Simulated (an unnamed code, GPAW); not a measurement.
# Ballistic transport through a Na chain with CO on top of one atom, from relaxation to T(E), part 2 of 4

Aim: the conductance of a Na chain with CO on top of one atom after relaxation, and whether geometry, basis or functional moves it most.

GPAW 26.7.0 and the unnamed code; unnamed-code plane waves; relaxation of the junction with the lead ends held (the session's first sound run).

So far. Step 2 (Relaxing the atoms): The relaxation lowered the energy of the cell by 0.728 eV.

### Step 3. Plane-wave reference (PBE)

Plane waves give the reference curve, free of the bias of atom-centred orbitals.

This step: unnamed-code plane waves; Landauer transmission by layers, zero bias (unnamed code).

input.yaml

```yaml
crystal:
  lattice:
    - [9.0, 0.0, 0.0]
    - [0.0, 9.0, 0.0]
    - [0.0, 0.0, 49.5]
  atoms:
    - { symbol: Na, position: [0.5, 0.5, 0.0333333333] }
    - { symbol: Na, position: [0.5, 0.5, 0.1] }
    - { symbol: Na, position: [0.5, 0.5, 0.1666666667] }
    - { symbol: Na, position: [0.5, 0.5, 0.2333333333] }
    - { symbol: Na, position: [0.5, 0.5, 0.3] }
    - { symbol: Na, position: [0.511852626, 0.4957208985, 0.3744209833] }
    - { symbol: Na, position: [0.4452095351, 0.5164583332, 0.4468707606] }
    - { symbol: Na, position: [0.6751965523, 0.429965184, 0.5007940514] }
    - { symbol: C, position: [0.9351832357, 0.4247121483, 0.5257133363] }
    - { symbol: O, position: [1.0218226134, 0.462243401, 0.5412320924] }
    - { symbol: Na, position: [0.431460862, 0.5068046586, 0.5533542877] }
    - { symbol: Na, position: [0.5125785446, 0.4903990688, 0.6253696733] }
    - { symbol: Na, position: [0.5, 0.5, 0.7] }
    - { symbol: Na, position: [0.5, 0.5, 0.7666666667] }
    - { symbol: Na, position: [0.5, 0.5, 0.8333333333] }
    - { symbol: Na, position: [0.5, 0.5, 0.9] }
    - { symbol: Na, position: [0.5, 0.5, 0.9666666667] }
kpoints:
  mp_grid: { grid: [1, 1, 2] }
hamiltonian:
  xc: pbe
scf:
  occupations: { method: fermi_dirac, width: 0.1 }
output:
  transmission:
    leads: [[0, 1]]
    e_range: [-2, 2]
    de: 0.025
    kmesh: [1, 1]
    reduced_basis: true
  write_potential: true
  write_density: true
  volumetric_format: npy
  elf: true
```

Command:

```bash
dft run input.yaml --threads 4 --pin off --max-ram 8192MiB --backend cpu --events-out ev --progress --plain --runs-dir out
```

Numbers of over 12 decimals in the logs are rounded to 6 here.

The log of the run:

```text
[...]
Crystal: 17 atoms, lattice volume = 4009.500 Å³
Basis set: ecut = 420 eV, 78353 PW (Γ)
Bands: 90, of which v1, the nominal top of the filled ones, is band 73 counted from 1 (72 counted from 0)
Symmetry: 1 space group operations
[...]
k-points: 2
[...]
SCF iter   1: F=—  HF=-23104.991322 eV  |F-HF|=—  |Δ(HF+E_count)|=         —  Δρ=2.00e-3  dr2=2.28e0  ethr=1.77e-3  ⟨swp⟩=19.0  Hψ=1061  notcnv=0
[...]
SCF iter  14: F=-23104.712076 eV  HF=-23104.712076 eV  |F-HF|=8.84e-10  |Δ(HF+E_count)|=   6.97e-9  Δρ=1.69e-7  dr2=2.38e-9  ethr=6.90e-11  ⟨swp⟩=15.5  Hψ=635  notcnv=0
SCF 1 converged in 14 iterations: F = -23104.712076 eV  dr2 = 2.38e-9
[...]
transmission: 62 of 372 steps passed
transmission: 124 of 372 steps passed
[...]
transmission: 372 of 372 steps passed
WARN: The output density's exchange-correlation potential varies sharply where the density is thin. Do not read a vacuum level from v_tot or v_xc, or from such a field of the output density. On a cell that repeats whose density bears no net charge and no dipole along the vacuum's axis use v_es (v_loc + v_h of the components); under efield.dipole_correction with no amplitude use v_es + v_field, which holds any externa [...]
SCF converged after 14 iterations
Free energy (F): -23104.712076 eV
[...]
Internal energy: -23104.385098 eV  (E = F + TS)
E sigma→0 (E₀):  -23104.548587 eV
Entropy (-TS):   -0.326978 eV (-19.234 meV/atom)
Fermi energy:    -2.242733 eV
[...]
--- Band table (eV) ---
  k-point 0: bands = [... 69 lower, -2.8266, -2.5621, -2.5365, -2.1428, -2.1267, -1.7895, -1.7787, -1.5693, ... 13 higher]
  k-point 1: bands = [... 69 lower, -2.7189, -2.7106, -2.3663, -2.3415, -1.9311, -1.8864, -1.7669, -1.6581, ... 13 higher]
--- Transmission ---
  basis      : 717 plane waves across, 62 finite elements along
  points     : 1, standing for a mesh of 1 x 1
  unconverged: the k-mesh may be too coarse, since an axis without vacuum has one point: set a kmesh with more there, and mesh_tolerance
  filling    : by the input's occupations and mesh, since the crystals that have channels conduct as metals do. If one of these is a semiconductor, that mesh has misplaced its level
  energies   : 161 from -2.000000 to 2.000000 eV about the Fermi level, 0.025000 eV apart; the leads are filled to 0.000000 eV, and channels, transmission and decay are at 0.000000 eV
  crystal 0  : Na1, at the sites [0, 1], period 3.3000 Å, over 33.00 Å; its Hamiltonian steps by up to 1.9 meV
    offset         : up to 0.0000 Å between an atom of the period and one for which it stands
    filled         : 9.4 meV over the level at which it is neutral
    channels       : 1.000000e0 a spin
    conductance    : 9.5655e13 S/m² at 300 K; may be off by some 0.0 % by where its bands' edges are placed, 0.0 % from the distance to neutral
  junction   : crystal 0 to crystal 0, -0.00 to 46.20 Å
    transmission   : 9.831454e-1 a spin
    error estimate : 1.111609e-4 a spin from the reduction of the transverse basis, at the most 5.092157e-3 at 1.800000 eV
    conductance    : 9.3927e13 S/m² at 300 K (9.3928e13 on every other energy)
    error estimate : 0.0 % from the energy spacing and 0.0 % from band edges of the leads and from resonances (wavevectors taken as independent; lower de), 0.0 % from the reduction of the transverse basis, 0.0 % from the steps of its leads' Hamiltonians or their offsets (lay more layers), 0.1 % from the distance to neutral
    resistance     : 1.9238e-4 Ω µm² beyond half of each lead's own
```

It took 97 s on 4 threads of Intel Xeon Platinum 8488C (Sapphire Rapids), shared host; peak memory 3.9 GiB.

In the SCF lines HF is the Harris–Foulkes energy and dr2 the Hartree energy of the density residual, in eV; the loop may stop once dr2 is under the threshold and the program's other checks hold. Hψ counts applications of the Hamiltonian.

This step gave:

| Item | Value |
| --- | --- |
| free energy | -23104.7121 eV |
| lead level | 0 eV from the Fermi level |
| transmission at the Fermi level (one spin) | 0.9831 |
| open channels of the lead at the Fermi level (one spin) | 1 |
| step of the potential along the lead | 1.9 meV |
| offset of the lead | 0 Å |
| filling of the lead less its bulk value, in size | 9.4 meV |
| conductance | 0.9819 G₀ |

One spin. Table of transmission, zone mean by energy, zero at the Fermi level:

| energy (eV) | transmission, zone mean |
| --- | --- |
| -2.000 | 0 |
| -1.800 | 0 |
| -1.600 | 0 |
| -1.400 | 0 |
| -1.200 | 0 |
| -1.000 | 0 |
| -0.850 | 0.843 |
| -0.800 | 0.418 |
| -0.600 | 0.670 |
| -0.450 | 0.999 |
| -0.400 | 0.988 |
| -0.200 | 0.949 |
| 0.000 | 0.983 |
| 0.200 | 0.977 |
| 0.400 | 0.758 |
| 0.450 | 0.940 |
| 0.600 | 0.299 |
| 0.800 | 0.814 |
| 1.000 | 0.911 |
| 1.050 | 0.913 |
| 1.200 | 0.881 |
| 1.400 | 0.677 |
| 1.600 | 0.0114 |
| 1.800 | 1.37 |
| 2.000 | 1.94 |

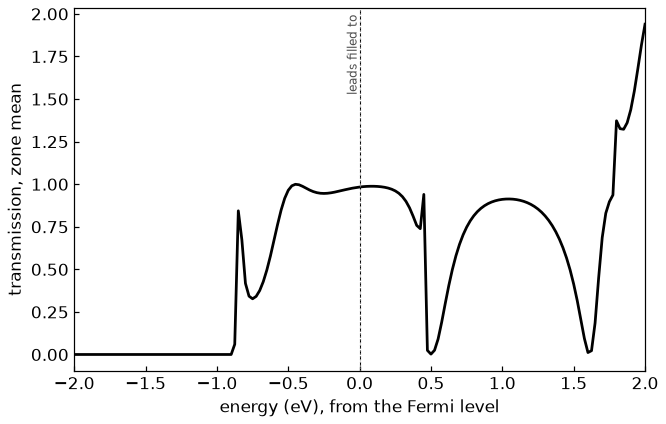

Transmission, zone mean against energy.

One spin. Open channels, zone mean against energy, zero at the Fermi level:

```csv
energy (eV),"open channels, zone mean"
-1.0000,0
-0.7500,1
-0.5000,1
-0.2500,1
0.0000,1
0.2500,1
0.5000,1
0.7500,1
1.0000,1
1.2500,1
1.5000,1
1.7500,1
2.0000,3
```

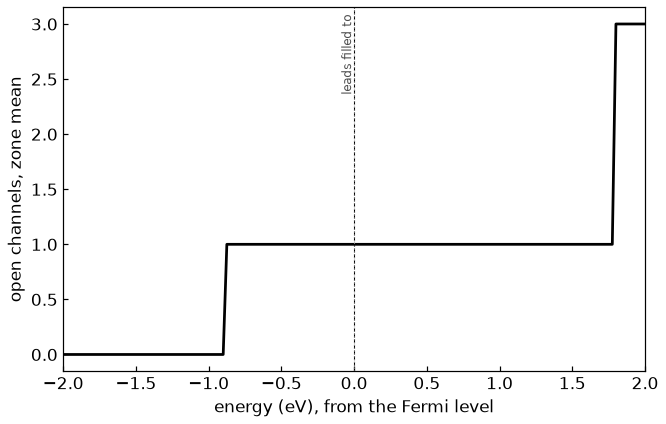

Open channels, zone mean against energy.

Crystal 0, spin -, k parallel (0, 0); distinct values, listed up to 1.5 1/Å. The Im kz of the slowest decaying states by energy, zero at the Fermi level:

```
energy (eV)  decay 1 (Å⁻¹)  decay 2 (Å⁻¹)  decay 3 (Å⁻¹)  decay 4 (Å⁻¹)
     -2.000          0.530           1.02           1.02           1.08
     -1.500          0.394          0.947          0.947           1.02
     -1.000          0.170          0.871          0.958           1.04
     -0.500          0.789          0.789          0.889          0.977
      0.000          0.697          0.697          0.814          0.907
      0.500          0.592          0.592          0.732          0.831
      1.000          0.462          0.462          0.638          0.748
      1.500          0.278          0.278          0.527          0.655
      2.000          0.384          0.545          0.782          0.860
```

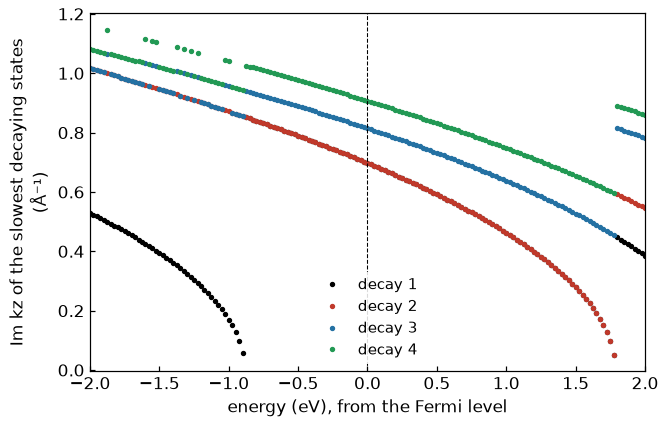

Im kz of the slowest decaying states, plotted against energy.

Crystal 0, spin -, k parallel (0, 0). Re kz of states that move upwards against energy, zero at the Fermi level:

| energy (eV) | channel 1 (Å⁻¹) | channel 2 (Å⁻¹) | channel 3 (Å⁻¹) |
| --- | --- | --- | --- |
| -1.000 | - | - | - |
| -0.500 | 0.315 | - | - |
| 0.000 | 0.479 | - | - |
| 0.500 | 0.601 | - | - |
| 1.000 | 0.704 | - | - |
| 1.500 | 0.797 | - | - |
| 2.000 | 0.242 | 0.242 | 0.892 |

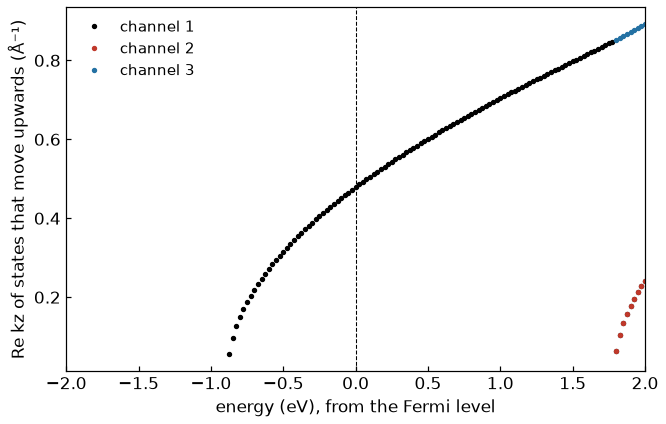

Re kz of states that move upwards, plotted against energy.

The electrostatic potential energy of an electron (with the applied field's), less the Fermi level, planar mean oscillates, so the rows of the table below give means over windows of 3.3 Å about each position, cut where the curve ends. Its maxima inside the range that stand out by 2 % of the span (Å: eV): 3.3: 2.91, 6.6: 2.91, 9.9: 2.90, 13.2: 2.92, 16.6: 2.94, 20.4: 2.88, 23.4: 2.44, 25.4: 1.81, 29.1: 2.86, 32.9: 2.95, 36.3: 2.92, 39.6: 2.90, 42.9: 2.91, 46.2: 2.91. Its first 14 minima: 1.6: 1.57, 5.0: 1.57, 8.2: 1.57, 11.6: 1.58, 14.8: 1.56, 18.6: 1.49, 22.1: 1.39, 24.8: 1.30, 27.1: 0.920, 30.9: 1.49, 34.6: 1.55, 38.0: 1.58, 41.2: 1.57, 44.5: 1.57.

Table of electrostatic potential energy of an electron (with the applied field's), less the Fermi level, planar mean by z; means over each step:

| z (Å) | electrostatic potential energy of an electron (with the applied field's), less the Fermi level, planar mean (eV) |
| --- | --- |
| 1.65 | 2.45 |
| 4.95 | 2.45 |
| 8.25 | 2.45 |
| 11.55 | 2.45 |
| 14.85 | 2.45 |
| 18.15 | 2.40 |
| 21.45 | 2.32 |
| 24.75 | 1.78 |
| 28.05 | 2.03 |
| 31.35 | 2.40 |
| 34.65 | 2.44 |
| 37.95 | 2.46 |
| 41.25 | 2.45 |
| 44.55 | 2.45 |
| 47.85 | 2.43 |

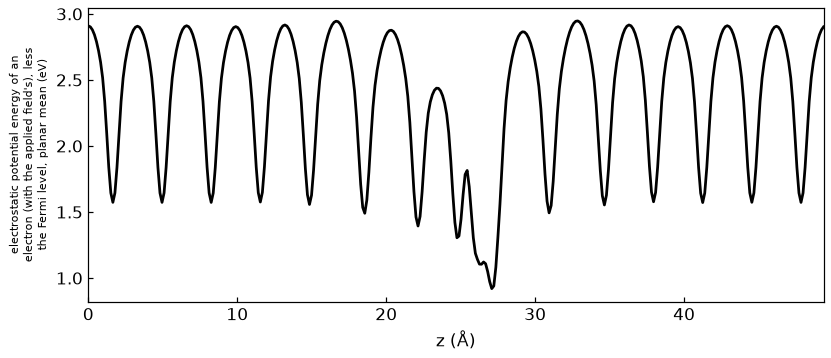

Electrostatic potential energy of an electron (with the applied field's), less the Fermi level, planar mean, plotted against z.

The valence density, planar mean oscillates, so the rows of the table below give means over windows of 3.3 Å about each position, cut where the curve ends. Its first 14 maxima inside the range that stand out by 2 % of the span (Å: e/Å³): 1.6: 0.142, 5.0: 0.142, 8.2: 0.142, 11.6: 0.142, 14.8: 0.142, 18.6: 0.141, 22.1: 0.142, 24.8: 0.144, 27.4: 0.166, 30.9: 0.141, 34.6: 0.142, 38.0: 0.142, 41.2: 0.142, 44.5: 0.142. Its minima: 3.4: 0.00433, 6.5: 0.00435, 10.0: 0.00431, 13.1: 0.00442, 16.6: 0.00362, 20.1: 0.00385, 23.5: 0.00505, 25.4: 0.0347, 29.3: 0.00386, 32.9: 0.00359, 36.4: 0.00443, 39.5: 0.00431, 43.0: 0.00435, 46.1: 0.00433.

The valence density, planar mean by z; means over each step:

```
z (Å)  valence density, planar mean (e/Å³)
 1.65                               0.0337
 4.95                               0.0337
 8.25                               0.0337
11.55                               0.0337
14.85                               0.0335
18.15                               0.0332
21.45                               0.0337
24.75                               0.0496
28.05                               0.0562
31.35                               0.0333
34.65                               0.0335
37.95                               0.0337
41.25                               0.0337
44.55                               0.0337
47.85                               0.0349
```

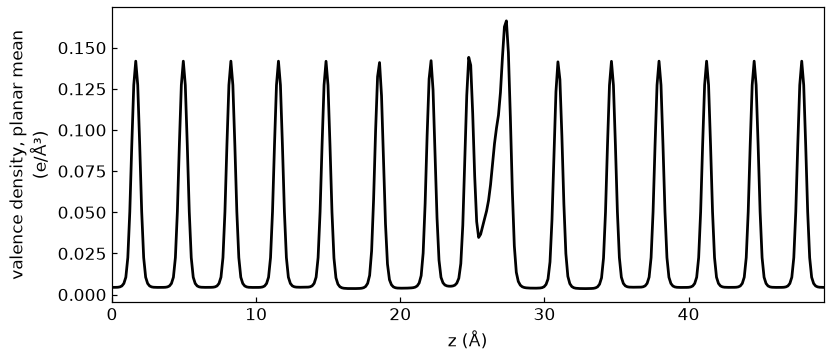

Valence density, planar mean, plotted against z.

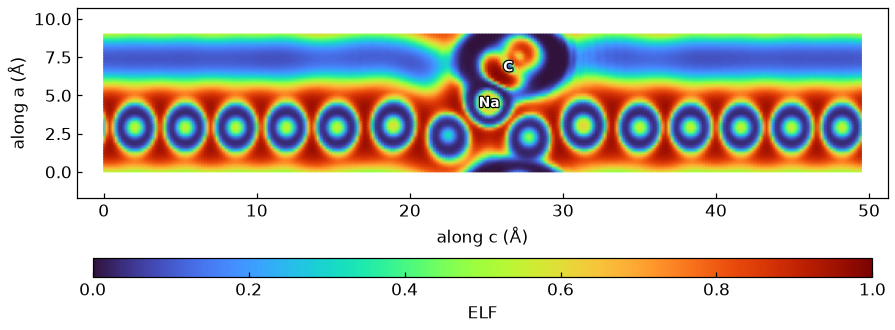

ELF in the ca plane at fractional y = 0.425, with atoms of Na and C within 0.2 Å of it. It is the smooth field of the valence electrons, not physical close to the nuclei.

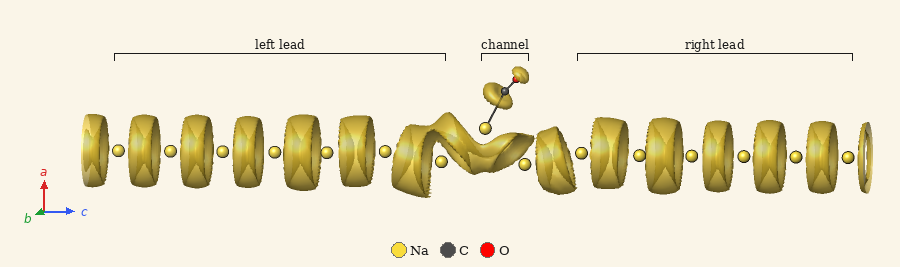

Surface of ELF = 0.85.

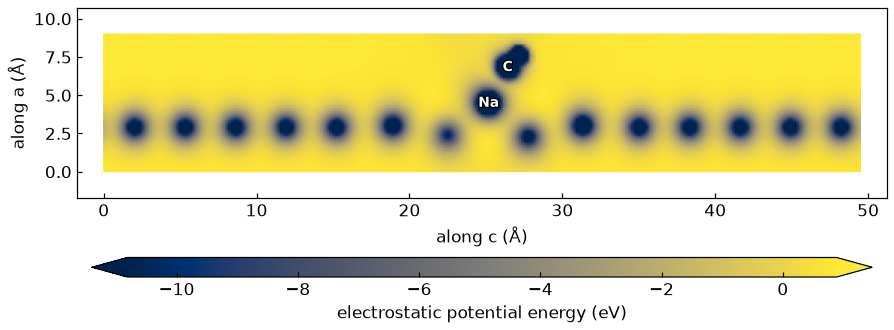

Electrostatic potential energy in the ca plane at fractional y = 0.425, with atoms of Na and C within 0.2 Å of it. With pseudopotentials it is smooth inside the atoms' cores, unlike the true potential.

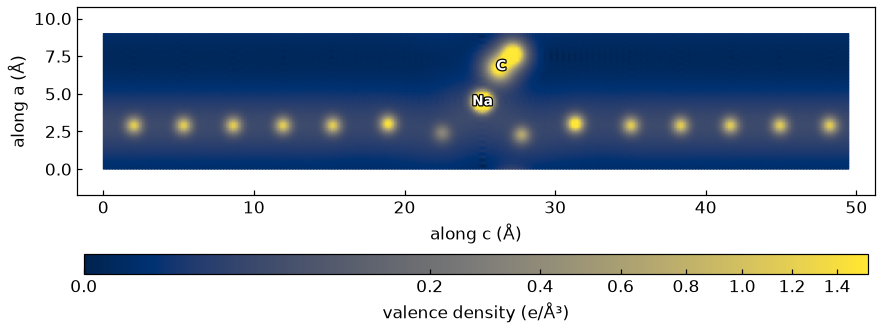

Valence density in the ca plane at fractional y = 0.425, with atoms of Na and C within 0.2 Å of it. It is the smooth field of the valence electrons, not physical close to the nuclei. The colour scale is stretched toward low values.

T at the Fermi level is 0.983 of 1 open channels a spin.

[end of part 2 of 4]

[Logs are printed without paths, hosts, clocks, repeated set-up lines and the standing remarks that a program may print on its own settings, such as how far it seeks lower states.]

[Hosts, paths, dates, database ids (printed as entryN), source tags and the programs' standing remarks are cut or masked in the printed files.]
